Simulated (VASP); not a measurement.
# The band structure of SnSe monolayer, by element

SnSe monolayer, with a = 4.490 Å and b = 4.269 Å in the plane. A PBE calculation by VASP (a plane-wave cutoff of 350 eV and 7 × 7 × 1 k-points). The size of the dots shows how much of each state lies on each element, as shares of the weight projected on atoms.

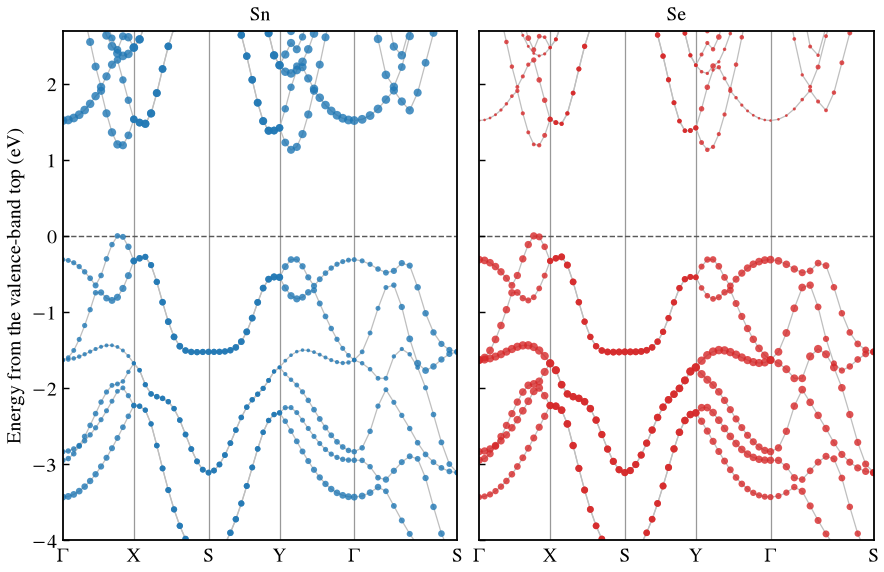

At the valence-band top, between X and Γ (about 23 % of the way from X), 63 % of the weight lies on Se and 37 % on Sn. At the conduction-band bottom, between Y and Γ (about 15 % of the way from Y), 76 % of the weight lies on Sn and 24 % on Se. On the lines shown, the highest filled state is between X and Γ (about 23 % of the way from X), the lowest empty one between Y and Γ (about 15 % of the way from Y). That makes an indirect gap of 1.13 eV. Vertical transitions start at 1.20 eV, between X and Γ (about 23 % of the way from X). Gaps from PBE tend to fall short of measured ones, often by a third or more. Spin–orbit coupling is left out.

Run time: 34 s on 4 MPI ranks of AMD EPYC 9R14 (Zen 4), shared host (VASP, SCF and bands, PBE+D3(BJ), SnSe, 4 atoms, k-mesh 7×7×1, cutoff 350 eV).
